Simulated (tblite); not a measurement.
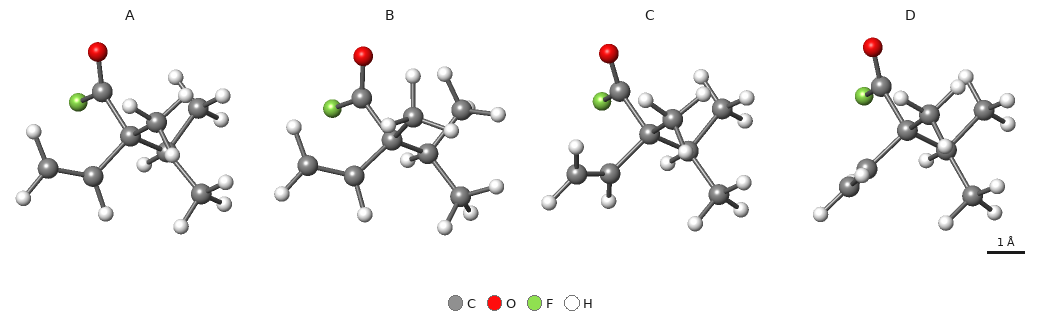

4 geometries from one relaxation of C$_{8}$H$_{13}$FO, in shuffled order. Style: ball-and-stick. Shown at a tilt.

These are results of tblite 0.8.0, GFN2-xTB geometry optimisation, gas phase, not measurements. 

Put them in the order of the run, from the start to the converged end.

B, A, C, D. They are steps 0, 83, 186, 242, at +25.2 kcal/mol, +1.31 kcal/mol, +0.63 kcal/mol relative to the last. The atom that moves furthest after the best rigid fit is an H atom (2.35 Å). By element the largest moves are H 2.35 Å, C 0.94 Å, F 0.54 Å, O 0.39 Å. Some distances before and after: C–C 1.465 → 1.555 Å, C–C 1.468 → 1.516 Å, C–C 1.479 → 1.526 Å, C–O 1.223 → 1.180 Å. Among the angles between lasting bonds that change: C–C–C 119.4° → 108.5°, C–C–O 121.9° → 129.9°, C–C–C 118.6° → 111.2°. Groups turn about C–C by about 85°, C–C by about 40°, C–C by about 30°. After 242 geometry steps the energy has fallen by 25.2 kcal/mol.

Cost: the GFN2-xTB geometry optimisation behind this (23 atoms in its input) took 4.4 s (wall time) on one thread of Intel Xeon Platinum 8259CL, with a peak memory of 0.18 GiB. The host was shared with other jobs.
